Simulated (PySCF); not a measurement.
**Run report: C3H11GeN, NMR shielding calculation**

System: C3H11GeN, SMILES C[CH](C)[GeH2][NH2].
Method: GIAO PBE0/pcSseg-1 NMR shielding, non-relativistic, gas phase (PySCF 2.14.0).

The geometry comes from this level: GFN2-xTB. Figures and captions count atoms from 1; the log counts them from 0 in places.

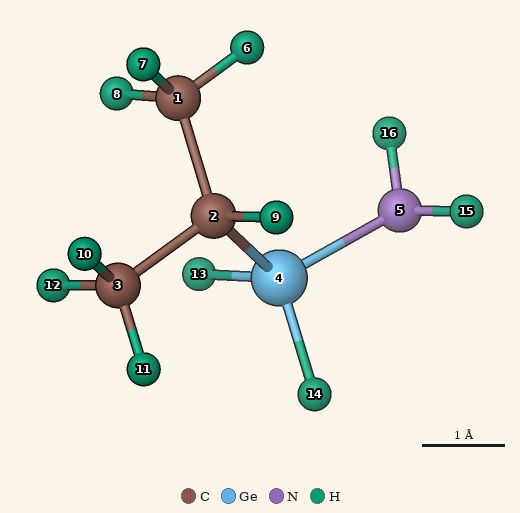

*The structure as given in the input (ball-and-stick view, seen at a tilt; atoms are numbered from 1 in the order of the input). Sticks mark near contacts.*

Bond lengths as drawn: C–C 1.52 Å, C–Ge 2.01 Å, C–H 1.09 to 1.10 Å, Ge–H 1.51 Å, Ge–N 1.82 Å and H–N 1.01 Å.

Input:
```
{"job": {"kind": "nmr", "xc": "PBE0", "basis": "pcSseg-1"}, "charge": 0, "multiplicity": 1}
C     -0.922869     1.318149     0.106794
C     -0.551930    -0.131317     0.390391
C     -1.626720    -1.075728    -0.130301
Ge     1.237604    -0.583859    -0.409644
N      2.667290     0.374490     0.173302
H     -0.176459     1.998098     0.517493
H     -1.887719     1.565072     0.548913
H     -0.986782     1.488961    -0.967438
H     -0.475983    -0.263289     1.475789
H     -2.587452    -0.858432     0.335956
H     -1.365007    -2.110679     0.083709
H     -1.737105    -0.967730    -1.207903
H      1.232311    -0.368275    -1.899338
H      1.607197    -2.016159    -0.126189
H      2.897975     0.280904     1.152854
H      2.668049     1.358737    -0.055801
```

The first line tells a small driver script what to run in PySCF; the rest is the geometry in Å.

Machine: 1 CPU thread, shared host.

Launched with:
```bash
OMP_NUM_THREADS=1 python <driver script> task.json out
```

Output:
```
coarse grid: 55272 points
cycle   1  E = -2251.8836556874  dE = -4.464e-01  |g| = 9.706e-01  |ddm| = 3.445e+00
cycle   2  E = -2251.8238619597  dE =  5.979e-02  |g| = 1.071e+00  |ddm| = 1.164e+00
cycle   3  E = -2251.9795486101  dE = -1.557e-01  |g| = 1.187e-01  |ddm| = 7.520e-01
cycle   4  E = -2251.9820906348  dE = -2.542e-03  |g| = 4.861e-02  |ddm| = 1.158e-01
cycle   5  E = -2251.9825208259  dE = -4.302e-04  |g| = 8.375e-03  |ddm| = 4.117e-02
cycle   6  E = -2251.9825371757  dE = -1.635e-05  |g| = 2.395e-03  |ddm| = 1.037e-02
cycle   7  E = -2251.9825384814  dE = -1.306e-06  |g| = 5.674e-04  |ddm| = 2.445e-03
final grid: 116752 points
cycle   8  E = -2251.9825247600  dE = -2.054e-08  |g| = 6.541e-04  |ddm| = 1.777e-03
cycle   9  E = -2251.9825246983  dE =  6.173e-08  |g| = 8.571e-04  |ddm| = 1.356e-03
cycle  10  E = -2251.9825248586  dE = -1.603e-07  |g| = 7.657e-05  |ddm| = 7.447e-04
cycle  11  E = -2251.9825248600  dE = -1.389e-09  |g| = 1.909e-05  |ddm| = 9.034e-05
cycle  12  E = -2251.9825248600  dE = -5.275e-11  |g| = 2.080e-06  |ddm| = 1.435e-05
```

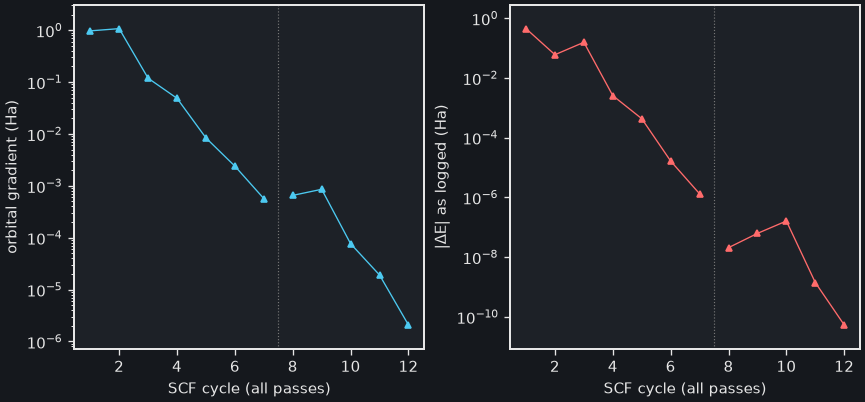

*Convergence of the self-consistent field: orbital gradient and size of the energy change against the SCF cycle. The dotted line marks the change from a coarse to the final integration grid.*

The first 7 cycles use a coarse grid, the final grid takes over at cycle 8, and the field converges after 12 cycles in all.

```
converged SCF energy = -2251.9825248600

GIAO shielding tensors (ppm)
atom      isotropic    diamagn.    paramagn.     s11        s22        s33       span
  0 C      165.966     248.243     -82.277    155.256    156.901    185.741     30.486
  1 C      161.377     250.033     -88.657    152.712    160.892    170.525     17.813
  2 C      166.917     247.227     -80.309    153.164    159.470    188.118     34.954
  3 Ge    1379.138    2756.661   -1377.523   1219.843   1392.530   1525.039    305.196
  4 N      267.528     319.952     -52.424    239.844    265.691    297.048     57.203
  5 H       30.234      31.743      -1.509     24.846     29.336     36.522     11.675
  6 H       30.464      30.460       0.004     26.093     27.648     37.651     11.558
  7 H       30.854      31.497      -0.643     26.917     29.183     36.463      9.546
  8 H       30.591      33.418      -2.827     27.645     28.264     35.865      8.220
  9 H       30.476      29.742       0.734     26.060     27.583     37.786     11.726
 10 H       30.409      30.279       0.131     25.097     28.759     37.372     12.274
 11 H       30.944      30.727       0.218     26.850     29.325     36.658      9.808
 12 H       27.586      30.089      -2.502     20.893     23.572     38.295     17.403
 13 H       27.248      29.910      -2.662     19.999     23.164     38.581     18.581
 14 H       32.128      32.034       0.093     23.974     27.467     44.943     20.969
 15 H       31.674      32.337      -0.663     23.439     27.793     43.791     20.353
```

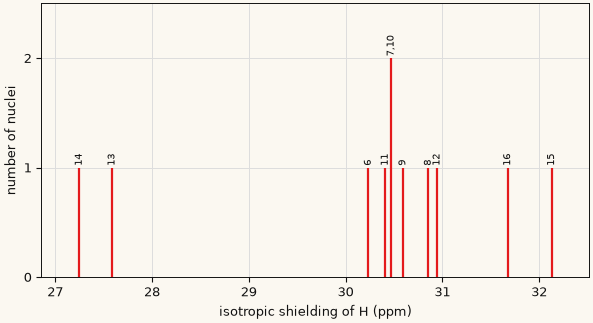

*Isotropic shieldings of the hydrogen nuclei in this fixed geometry, labelled by atom number; shielding grows to the right, so chemical shift grows to the left.*

The least shielded is H14 (27.2 ppm), the most shielded H15 (32.1 ppm).

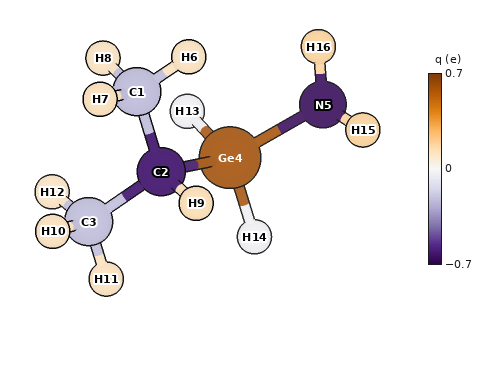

*Mulliken charges, as the colour of each atom (ball-and-stick view, seen at a tilt; atoms are numbered from 1 in the order of the input; Mulliken charges depend strongly on the basis).*

By element: C −0.61 to −0.22, Ge +0.60, N −0.67 and H −0.03 to +0.18 e.

Results in brief:

```tsv
quantity	value
outcome	converged
total energy	−2251.982525 hartree
HOMO	−6.81 eV
LUMO	0.92 eV
dipole moment	1.64 D
isotropic shielding, C	161.4 to 166.9 ppm
isotropic shielding, Ge	1379.1 ppm
isotropic shielding, N	267.5 ppm
isotropic shielding, H	27.2 to 32.1 ppm
wall time	27 s
peak memory	0.73 GiB
```

Remarks:

Spin–orbit coupling is left out, which matters for the heavy atoms.

Hardware: one thread of Intel Xeon Platinum 8259CL. The machine was shared with other jobs.
